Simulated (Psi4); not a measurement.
Property calculation, with input and output: C$_{2}$HBF

System: C$_{2}$HBF, multiplicity 2.
Method: CAM-LDA0/def2-SVP, UKS (Psi4 1.11).

The geometry comes from this level: GFN2-xTB.

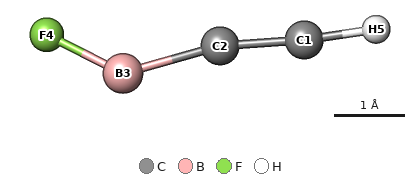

Figure 1. The structure (ball-and-stick view, seen at a tilt; atoms are numbered from 1 in the order of the input).

Input (calc.dat)
```
memory 1600 mb

molecule m {
  0 2
  C      0.89612703     2.23473342    -0.56786270
  C      0.10344361     0.13543667    -0.02605932
  B     -0.22882694    -2.47966083     0.76533908
  F     -2.19408541    -3.97583259     0.88471308
  H      1.42334172     4.08532332    -1.05611124
  units au
}

set {
  reference uks
  scf_type direct
  guess huckel
  dft_radial_points 20
  dft_spherical_points 50
  maxiter 100
}

result, w = energy("cam-lda0/def2-SVP", return_wfn=True)
oeprop(w, "NO_OCCUPATIONS", "QUADRUPOLE", "WIBERG_LOWDIN_INDICES", "MAYER_INDICES")
```

Machine: 1 thread of Intel Xeon @ 2.50GHz (Skylake/Cascade Lake), 128 GiB of memory available, shared host.

Launch command:
```bash
psi4 calc.dat calc.out -n 1
```

What the program printed
```
Psi4 1.11 release

   => Loading Basis Set <=

    Name: DEF2-SVP
    Role: ORBITAL
    Keyword: BASIS

         ---------------------------------------------------------
                                   SCF
                              UKS Reference
                        1 Threads,   1525 MiB Core
         ---------------------------------------------------------

  ==> Geometry <==

    Molecular point group: c1
    Full point group: C1

    Geometry (in Bohr), charge = 0, multiplicity = 2:

       Center              X                  Y                   Z               Mass
    ------------   -----------------  -----------------  -----------------  -----------------
         C            1.455496643750     3.512090504289    -0.877639716183    12.000000000000
         C            0.662813223750     1.412793754289    -0.335836336183    12.000000000000
         B            0.330542673750    -1.202303745711     0.455562063817    11.009305360000
         F           -1.634715796250    -2.698475505711     0.574936063817    18.998403162730
         H            1.982711333750     5.362680404289    -1.365888256183     1.007825032230

  Running in c1 symmetry.

  Rotational constants: A =      5.55093  B =      0.13318  C =      0.13006 [cm^-1]
  Rotational constants: A = 166412.71627  B =   3992.49580  C =   3898.95909 [MHz]
  Nuclear repulsion =   75.665677324250709

  Charge       = 0
  Multiplicity = 2
  Electrons    = 27
  Nalpha       = 14
  Nbeta        = 13

  ==> Algorithm <==

  SCF Algorithm Type is DIRECT.
  DIIS enabled.
  MOM disabled.
  Fractional occupation disabled.
  Guess Type is HUCKEL.
  Energy threshold   = 1.00e-06
  Density threshold  = 1.00e-06
  Integral threshold = 1.00e-12

  ==> Primary Basis <==

  Basis Set: DEF2-SVP
    Blend: DEF2-SVP
    Number of shells: 27
    Number of basis functions: 61
    Number of Cartesian functions: 65
    Spherical Harmonics?: true
    Max angular momentum: 2

  ==> DFT Potential <==

   => LibXC <=

    Version 7.1.2

   => Composite Functional: CAM-LDA0 <=

    CAM-LDA0 Exchange-Correlation Functional

    Deriv               =              1
    GGA                 =          FALSE
    Meta                =          FALSE

    Exchange Hybrid     =           TRUE
    MP2 Hybrid          =          FALSE

   => Exchange Functionals <=

    0.5000   Slater exchange [omega = 0.3333]
    0.2500   Short-range LDA exchange with error function kernel (erfc) [omega = 0.3333]

   => Exact (HF) Exchange <=

    0.2500            HF,LR [omega = 0.3333]
    0.2500               HF

   => Correlation Functionals <=

   => LibXC Density Thresholds  <==

    XC_HYB_LDA_XC_CAM_LDA0:  1.00E-15

   => Molecular Quadrature <=

    Radial Scheme          =       TREUTLER
    Pruning Scheme         =           NONE
    Nuclear Scheme         =       TREUTLER

    Blocking Scheme        =         OCTREE
    BS radius alpha        =              1
    Pruning alpha          =              1
    Radial Points          =             20
    Spherical Points       =             50
    Total Points           =           4930
    Total Blocks           =             59
    Max Points             =            253
    Max Functions          =             60
    Weights Tolerance      =       1.00E-15

   => Loading Basis Set <=

    Name: (DEF2-SVP AUX)
    Role: JKFIT
    Keyword: DF_BASIS_SCF

  Starting with a DF guess...

  ==> Integral Setup <==

  DFHelper Memory: AOs need 0.027 GiB; user supplied 1.116 GiB.
  SCF_SUBTYPE=INCORE selected. In-core MEM_DF algorithm will be used.
  Using in-core AOs.

  ==> MemDFJK: Density-Fitted J/K Matrices <==

    J tasked:                   Yes
    K tasked:                   Yes
    wK tasked:                  Yes
    Omega:                3.333E-01
    Memory [MiB]:              1142
    Algorithm:                 Core
    Schwarz Cutoff:           1E-12
    Mask sparsity (%):       2.6874
    Fitting Condition:        1E-10

   => Auxiliary Basis Set <=

  Basis Set: (DEF2-SVP AUX)
    Blend: DEF2-UNIVERSAL-JKFIT
    Number of shells: 106
    Number of basis functions: 320
    Number of Cartesian functions: 380
    Spherical Harmonics?: true
    Max angular momentum: 4

  Cached 100.0% of DFT collocation blocks in 0.002 [GiB].

  Minimum eigenvalue in the overlap matrix is 1.0236695568E-03.
  Reciprocal condition number of the overlap matrix is 2.3453736728E-04.
    Using symmetric orthogonalization.

  ==> Pre-Iterations <==

   -------------------------------------------------------
    Irrep   Nso     Nmo     Nalpha   Nbeta   Ndocc  Nsocc
   -------------------------------------------------------
     A         61      61      14      13      13       1
   -------------------------------------------------------
    Total      61      61      14      13      13       1
   -------------------------------------------------------

  ==> Iterations <==

                           Total Energy        Delta E     RMS |[F,P]|

   @DF-UKS iter   1:  -199.50936807452709   -1.99509e+02   2.51494e-02 DIIS/ADIIS
   @DF-UKS iter   2:  -200.04975846712293   -5.40390e-01   1.12329e-02 DIIS/ADIIS
   @DF-UKS iter   3:  -200.18735188961003   -1.37593e-01   8.43866e-03 DIIS/ADIIS
   @DF-UKS iter   4:  -200.29394030681166   -1.06588e-01   1.45761e-03 DIIS/ADIIS
   @DF-UKS iter   5:  -200.29706328821177   -3.12298e-03   6.77750e-04 DIIS/ADIIS
   @DF-UKS iter   6:  -200.29805094502805   -9.87657e-04   3.10517e-04 DIIS/ADIIS
   @DF-UKS iter   7:  -200.29835606898797   -3.05124e-04   1.48082e-04 DIIS/ADIIS
   @DF-UKS iter   8:  -200.29843614816721   -8.00792e-05   3.35688e-05 DIIS
   @DF-UKS iter   9:  -200.29845369034578   -1.75422e-05   1.37378e-05 DIIS
   @DF-UKS iter  10:  -200.29845656329539   -2.87295e-06   6.98344e-06 DIIS
   @DF-UKS iter  11:  -200.29845752484434   -9.61549e-07   2.49992e-06 DIIS
   @DF-UKS iter  12:  -200.29845765396843   -1.29124e-07   1.03442e-06 DIIS
   @DF-UKS iter  13:  -200.29845767515957   -2.11911e-08   4.58639e-07 DIIS

  DF guess converged.

  ==> DirectJK: Integral-Direct J/K Matrices <==

    J tasked:                  Yes
    K tasked:                  Yes
    wK tasked:                 Yes
    Omega:               3.333E-01
    Integrals threads:           1
    Screening Type:           CSAM
    Screening Cutoff:        1E-12
    Incremental Fock:           No

   @UKS iter  14:  -200.29845478969361   -2.00298e+02   1.15311e-06 DIIS
   @UKS iter  15:  -200.29845479202325   -2.32964e-09   3.38622e-07 DIIS
  Energy and wave function converged.

  ==> Post-Iterations <==

   Electrons on quadrature grid:
      Nalpha   =   13.9989847600 ; deviation = -1.015e-03
      Nbeta    =   12.9991158583 ; deviation = -8.841e-04
      Ntotal   =   26.9981006183 ; deviation = -1.899e-03

   @Spin Contamination Metric:   7.844419904E-03
   @S^2 Expected:                7.500000000E-01
   @S^2 Observed:                7.578444199E-01
   @S   Expected:                5.000000000E-01
   @S   Observed:                5.000000000E-01

    Orbital Energies [Eh]
    ---------------------

    Alpha Occupied:

       1A    -24.741666     2A    -10.255853     3A    -10.226765
       4A     -6.881588     5A     -1.300884     6A     -0.837581
       7A     -0.670138     8A     -0.629315     9A     -0.581981
      10A     -0.551868    11A     -0.543266    12A     -0.384948
      13A     -0.377642    14A     -0.248012

    Alpha Virtual:

      15A     -0.060712    16A      0.028681    17A      0.113510
      18A      0.125662    19A      0.179136    20A      0.191880
      21A      0.274765    22A      0.297958    23A      0.313642
      24A      0.357828    25A      0.516692    26A      0.523673
      27A      0.532238    28A      0.643875    29A      0.677455
      30A      0.682763    31A      0.710601    32A      0.853682
      33A      1.001865    34A      1.032200    35A      1.036098
      36A      1.085042    37A      1.098731    38A      1.281949
      39A      1.307235    40A      1.353601    41A      1.435953
      42A      1.443727    43A      1.498823    44A      1.572537
      45A      1.599388    46A      1.633880    47A      1.708729
      48A      1.912281    49A      1.922996    50A      2.020355
      51A      2.107178    52A      2.191254    53A      2.790965
      54A      2.816627    55A      2.935754    56A      3.113815
      57A      3.115584    58A      3.388607    59A      3.478558
      60A      3.755746    61A      3.879180

    Beta Occupied:

       1A    -24.738892     2A    -10.252182     3A    -10.227095
       4A     -6.868732     5A     -1.294925     6A     -0.832909
       7A     -0.658543     8A     -0.623558     9A     -0.571517
      10A     -0.548936    11A     -0.524017    12A     -0.375653
      13A     -0.367353

    Beta Virtual:

      14A     -0.048940    15A     -0.044962    16A      0.049868
      17A      0.115647    18A      0.136847    19A      0.189891
      20A      0.198390    21A      0.295596    22A      0.324187
      23A      0.326780    24A      0.369131    25A      0.526428
      26A      0.530470    27A      0.546653    28A      0.651957
      29A      0.678121    30A      0.684882    31A      0.721550
      32A      0.860611    33A      1.014603    34A      1.052923
      35A      1.073355    36A      1.096957    37A      1.112192
      38A      1.293289    39A      1.311186    40A      1.359897
      41A      1.441327    42A      1.449960    43A      1.507958
      44A      1.587940    45A      1.606489    46A      1.644092
      47A      1.717239    48A      1.917156    49A      1.930615
      50A      2.023736    51A      2.115128    52A      2.197374
      53A      2.797596    54A      2.820163    55A      2.941470
      56A      3.118718    57A      3.120531    58A      3.392492
      59A      3.488006    60A      3.760676    61A      3.885038

    Final Occupation by Irrep:
              A
    DOCC [    13 ]
    SOCC [     1 ]
    NA   [    14 ]
    NB   [    13 ]

  @UKS Final Energy:  -200.29845479202325

   => Energetics <=

    Nuclear Repulsion Energy =             75.6656773242507086
    One-Electron Energy =                -424.1638591172693395
    Two-Electron Energy =                 165.5488454327938541
    DFT Exchange-Correlation Energy =     -17.3491184317985017
    Empirical Dispersion Energy =           0.0000000000000000
    VV10 Nonlocal Energy =                  0.0000000000000000
    Total Energy =                       -200.2984547920232501

  UHF NO Occupations:
  HONO-2 :   12  A 1.9997440
  HONO-1 :   13  A 1.9966115
  HONO-0 :   14  A 1.0000000
  LUNO+0 :   15  A 0.0033885
  LUNO+1 :   16  A 0.0002560
  LUNO+2 :   17  A 0.0001390
  LUNO+3 :   18  A 0.0000489

Computation Completed

Properties will be evaluated at   0.000000,   0.000000,   0.000000 [a0]

Properties computed using the SCF density matrix

 Multipole Moments:

 ------------------------------------------------------------------------------------
     Multipole            Electronic (a.u.)      Nuclear  (a.u.)        Total (a.u.)
 ------------------------------------------------------------------------------------

 L = 1.  Multiply by 2.5417464519 to convert [e a0] to [Debye]
 Dipole X            :         -1.4853987            1.6328417            0.1474430
 Dipole Y            :         -3.9890088            4.6141877            0.6251789
 Dipole Z            :          1.0205845           -1.1945097           -0.1739251
 Magnitude           :                                                    0.6654608

 ------------------------------------------------------------------------------------

	total time  =          3 seconds =       0.05 minutes

Properties will be evaluated at   0.000000,   0.000000,   0.000000 [a0]
OEProp: No title given, name of density matrix used for the following properties is 'SCF alpha density'

 Multipole Moments:

 ------------------------------------------------------------------------------------
     Multipole            Electronic (a.u.)      Nuclear  (a.u.)        Total (a.u.)
 ------------------------------------------------------------------------------------

 L = 1.  Multiply by 2.5417464519 to convert [e a0] to [Debye]
 Dipole X            :         -1.4853987            1.6328417            0.1474430
 Dipole Y            :         -3.9890088            4.6141877            0.6251789
 Dipole Z            :          1.0205845           -1.1945097           -0.1739251
 Magnitude           :                                                    0.6654608

 L = 2.  Multiply by 1.3450342976 to convert [e a0^2] to [Debye ang]
 Quadrupole XX       :        -61.1731222           43.8748492          -17.2982730
 Quadrupole XY       :        -83.2563977           84.6362745            1.3798768
 Quadrupole XZ       :         18.7412399          -19.4139528           -0.6727128
 Quadrupole YY       :       -200.5894027          187.5065385          -13.0828642
 Quadrupole YZ       :         44.6580462          -45.3674056           -0.7093594
 Quadrupole ZZ       :        -27.1649763           11.1765231          -15.9884532
 Traceless XX        :         35.1360449          -36.9777877           -1.8417429
 Traceless YY        :       -104.2802356          106.6539016            2.3736659
 Traceless ZZ        :         69.1441908          -69.6761139           -0.5319231

 ------------------------------------------------------------------------------------

  Mayer Bond Indices:

  Total Bond Index:
  Irrep: 1 Size: 5 x 5

                 1                   2                   3                   4                   5

    1     0.00000000000000     2.32847912447936     0.11525274263188     0.02208384742616     1.04957847388821
    2     2.32847912447936     0.00000000000000     1.16733318824318    -0.00403327241905    -0.06016254615426
    3     0.11525274263188     1.16733318824318     0.00000000000000     1.42717223145070     0.00251228850805
    4     0.02208384742616    -0.00403327241905     1.42717223145070     0.00000000000000     0.00019211323294
    5     1.04957847388821    -0.06016254615426     0.00251228850805     0.00019211323294     0.00000000000000

  Alpha Contribution:
  Irrep: 1 Size: 5 x 5

                 1                   2                   3                   4                   5

    1     0.00000000000000     1.13269111064803     0.07213297789302     0.01064264032772     0.52476224214062
    2     1.13269111064803     0.00000000000000     0.55971607713721    -0.00481104159820    -0.02939080753119
    3     0.07213297789302     0.55971607713721     0.00000000000000     0.67309378809641     0.00154580408099
    4     0.01064264032772    -0.00481104159820     0.67309378809641     0.00000000000000     0.00011011828616
    5     0.52476224214062    -0.02939080753119     0.00154580408099     0.00011011828616     0.00000000000000

  Beta Contribution:
  Irrep: 1 Size: 5 x 5

                 1                   2                   3                   4                   5

    1     0.00000000000000     1.19578801383134     0.04311976473886     0.01144120709844     0.52481623174759
    2     1.19578801383134     0.00000000000000     0.60761711110597     0.00077776917915    -0.03077173862306
    3     0.04311976473886     0.60761711110597     0.00000000000000     0.75407844335429     0.00096648442706
    4     0.01144120709844     0.00077776917915     0.75407844335429     0.00000000000000     0.00008199494677
    5     0.52481623174759    -0.03077173862306     0.00096648442706     0.00008199494677     0.00000000000000

  Atomic Valences:

 #  #
 Irrep: 1
      1:    3.515394188425613
      2:    3.431616494149232
      3:    2.712270450833811
      4:    1.445414919690745
      5:    0.992120329474935

  Wiberg Bond Indices using Orthogonal Lowdin Orbitals:

  Total Bond Index:
  Irrep: 1 Size: 5 x 5

                 1                   2                   3                   4                   5

    1     0.00000000000000     2.73828336349805     0.33083853089852     0.03367056576881     0.97604602094408
    2     2.73828336349805     0.00000000000000     1.34206304763746     0.05341529218503     0.09191913553851
    3     0.33083853089852     1.34206304763746     0.00000000000000     1.71500001667632     0.01404614361214
    4     0.03367056576881     0.05341529218503     1.71500001667632     0.00000000000000     0.00094032555047
    5     0.97604602094408     0.09191913553851     0.01404614361214     0.00094032555047     0.00000000000000

  Alpha Contribution:
  Irrep: 1 Size: 5 x 5

                 1                   2                   3                   4                   5

    1     0.00000000000000     1.34585589650213     0.18120375332817     0.01703075705236     0.49190945430328
    2     1.34585589650213     0.00000000000000     0.72551554174208     0.03019251210277     0.04611316427781
    3     0.18120375332817     0.72551554174208     0.00000000000000     0.82777405951487     0.00796841550166
    4     0.01703075705236     0.03019251210277     0.82777405951487     0.00000000000000     0.00053789604777
    5     0.49190945430328     0.04611316427781     0.00796841550166     0.00053789604777     0.00000000000000

  Beta Contribution:
  Irrep: 1 Size: 5 x 5

                 1                   2                   3                   4                   5

    1     0.00000000000000     1.39242746699592     0.14963477757035     0.01663980871645     0.48413656664080
    2     1.39242746699592     0.00000000000000     0.61654750589538     0.02322278008226     0.04580597126070
    3     0.14963477757035     0.61654750589538     0.00000000000000     0.88722595716145     0.00607772811048
    4     0.01663980871645     0.02322278008226     0.88722595716145     0.00000000000000     0.00040242950270
    5     0.48413656664080     0.04580597126070     0.00607772811048     0.00040242950270     0.00000000000000

  Atomic Valences:

 #  #
 Irrep: 1
      1:    4.078838481109449
      2:    4.225680838859048
      3:    3.401947738824429
      4:    1.803026200180629
      5:    1.082951625645199

  Natural Orbital Occupations:

  Alpha Occupations:
  HONO-2 :   12  A    1.000
  HONO-1 :   13  A    1.000
  HONO-0 :   14  A    1.000
  LUNO+0 :   15  A    0.000
  LUNO+1 :   16  A    0.000
  LUNO+2 :   17  A    0.000
  LUNO+3 :   18  A    0.000

  Beta Occupations:
  HONO-2 :   11  A    1.000
  HONO-1 :   12  A    1.000
  HONO-0 :   13  A    1.000
  LUNO+0 :   14  A    0.000
  LUNO+1 :   15  A    0.000
  LUNO+2 :   16  A    0.000
  LUNO+3 :   17  A    0.000

  Total Occupations:
  HONO-2 :   11  A    2.000
  HONO-1 :   12  A    2.000
  HONO-0 :   13  A    2.000
  LUNO+0 :   14  A    1.000
  LUNO+1 :   15  A    0.000
  LUNO+2 :   16  A    0.000
  LUNO+3 :   17  A    0.000

    Psi4 run time: 0:00:03.49
```

Summary

| quantity | value |
| --- | --- |
| outcome | converged |
| total energy | −200.298455 hartree |
| basis functions | 61 |
| ⟨S²⟩ | 0.758 |
| dipole moment | 1.69 D |
| wall time | 5.1 s |
| peak memory | 0.22 GiB |

Notes

Settings chosen away from the usual ones: guess set to huckel; grid set to [20, 50]. These settings are looser than, or depart from, a standard set-up, so the numbers are not reference values for this system.
